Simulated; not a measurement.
**C₂H₇B···H₂O: density, localisation and related maps**

Input file:

```
crystal:
  periodic: [false, false, false]
  atoms:
    - {symbol: B, position_ang: [-0.797311, 0.702797, 0.630259]}
    - {symbol: C, position_ang: [0.111573, -0.610493, 0.643365]}
    - {symbol: C, position_ang: [0.340809, -1.260139, -0.718500]}
    - {symbol: H, position_ang: [-1.829380, 0.613050, 0.005885]}
    - {symbol: H, position_ang: [-0.881644, 1.306448, 1.673387]}
    - {symbol: H, position_ang: [0.883429, 2.033849, 0.101036]}
    - {symbol: O, position_ang: [0.040148, 1.845526, -0.327982]}
    - {symbol: H, position_ang: [1.079245, -0.433990, 1.136158]}
    - {symbol: H, position_ang: [-0.401297, -1.328900, 1.295769]}
    - {symbol: H, position_ang: [0.909976, -2.191964, -0.655495]}
    - {symbol: H, position_ang: [-0.610037, -1.483270, -1.210637]}
    - {symbol: H, position_ang: [0.910356, -0.613761, -1.402184]}
    - {symbol: H, position_ang: [0.244036, 1.420844, -1.171060]}
basis:
  gaussian: {orbitals: def2-TZVPP}
hamiltonian: {xc: pbe0, dispersion: d4}
output: {orbitals: {seedname: orbitals}}
```

Run with:

```sh
dft run in.yaml --threads 4 --pin off --events-out ev --progress --plain --max-ram 9574MiB
```

The reactant side of a reaction path; geometry: PBE0-D4/def2-TZVP.

Level of theory: RKS PBE0-D4/def2-TZVPP.

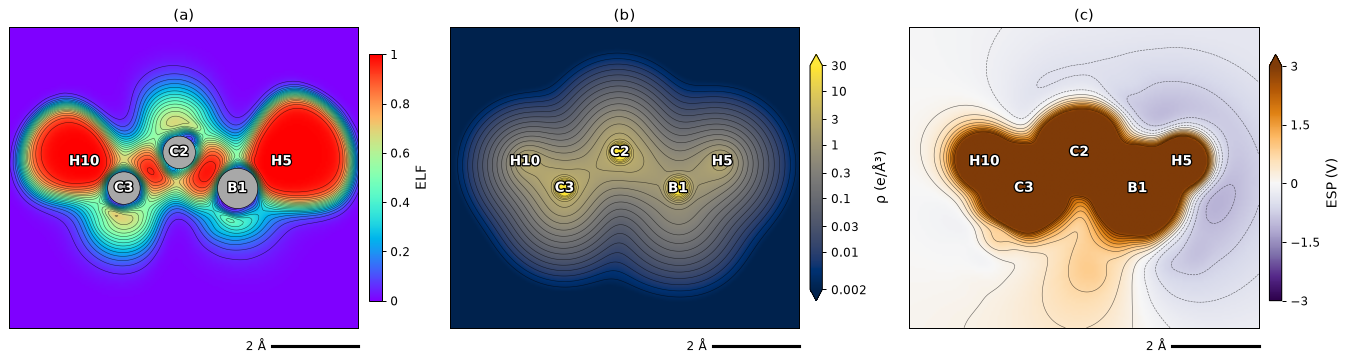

Figure 1. (a) ELF; (b) total electron density; (c) electrostatic potential on the plane of atoms C2, C3 and H10. Grey discs cover the atomic cores in the ELF map.

> What do the fields say about this system?

The section cuts through B, C and H sites. C–C (1.53 Å): ρ is about 1.6 e/Å³ halfway; the ELF peaks at about 0.95 between the atoms, as expected for a shared electron pair. C–B (1.60 Å): the density is about 1.4 e/Å³ at the midpoint; the ELF peaks at about 1 between the atoms, as expected for localised, covalent bonding. C–H (1.09 Å): ρ is about 2 e/Å³ halfway; the ELF climbs to about 1 towards the hydrogen, as it does in any bond to H (an ordinary covalent bond to hydrogen). B–H (1.21 Å): ρ at the midpoint is about 1.2 e/Å³; the ELF climbs to about 1 towards the hydrogen; a covalent bond by its length. Outside the dense part of the complex the potential is most negative (−1.1 V) near H5.

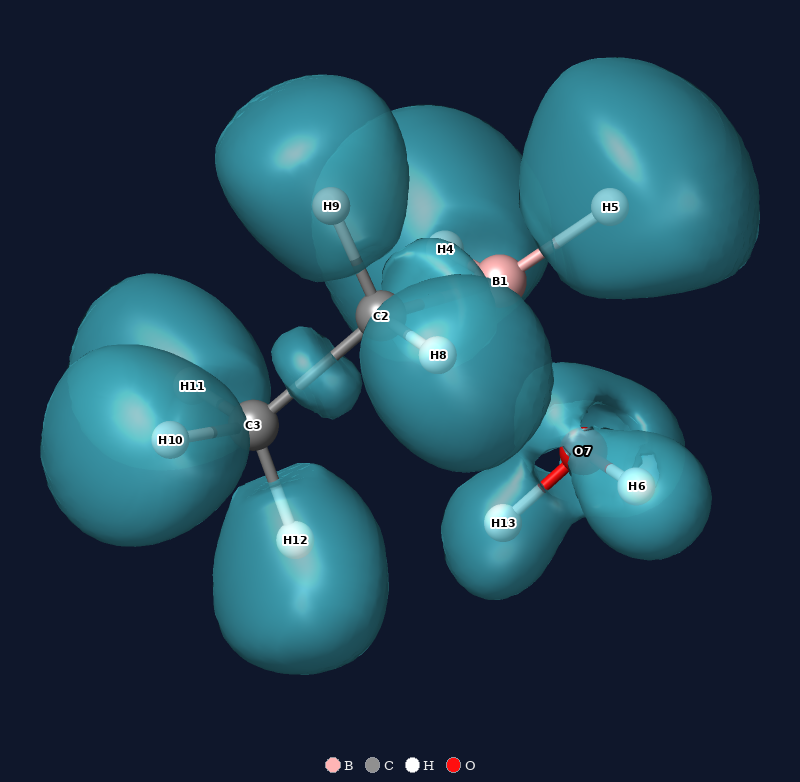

Figure 2. Isosurface of the electron localisation function at 0.8 (cyan), seen at a tilt. Only the valence region is drawn (cores and ρ < 0.01 e/Å³ removed).

> Identify the bonds, lone pairs and shells in this picture.

The surface consists of one region between bonded B–C atoms (shared pairs), one region between bonded C–C atoms (shared pairs), seven regions around hydrogen nuclei and one joined region spread over several atoms (H, O), in which their bonds and any lone pairs are merged. Along the contacts the grid gives the following. B1···O7 (1.71 Å): the ELF peaks at about 0.90 between the atoms.

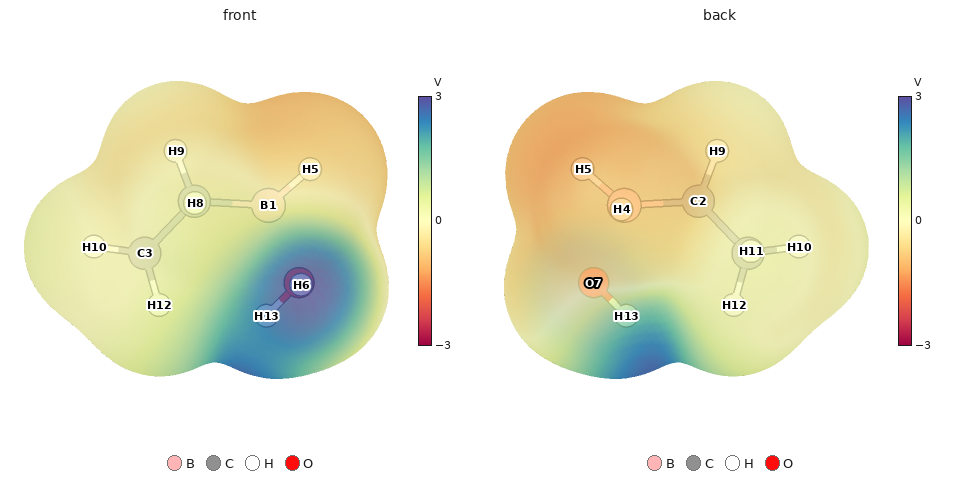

Figure 3. The molecular electrostatic potential painted on the density surface at 0.001 e/bohr³, seen from the front and from behind; the colour scale runs from red (negative) to blue (positive).

> Which sites attract a positive test charge, and which a negative one?

A positive charge is drawn to the negative regions and a negative charge to the positive ones. The most negative region (about −1.2 V) lies over H4, the most positive (about +2.9 V) over H6.

Time and hardware: the PBE0-D4/def2-TZVPP run behind this (13 atoms in its input) took 5.5 s (wall time) on 4 threads of Intel Xeon at 2.5 GHz. The host was shared, and the program was a development build.
